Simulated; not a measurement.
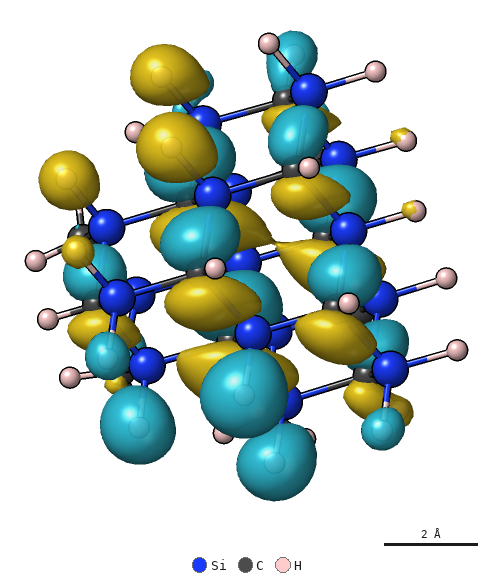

C16H36Si16. The HOMO−1 at ±0.06 Å⁻³ᐟ² (yellow and cyan are the two phases), seen at a tilt.

Geometry: PBE-D4/def2-SVP.

Method: RKS PBE0-D4/def2-SVP.

C16H36Si16, 68 atoms.

> Describe this orbital and give its energy.

No atom holds more than about 10 % of it (Hirshfeld); by element the shares are C 45 %, Si 35 % and H 20 %. It is one of a degenerate set, so its orientation is arbitrary. Its energy is −7.36 eV.

Time and hardware: the PBE0-D4/def2-SVP single point behind this took 10 s (wall time) on one NVIDIA H100 GPU, with 4 threads of AMD EPYC 7R13. Shared host and GPU; development build.
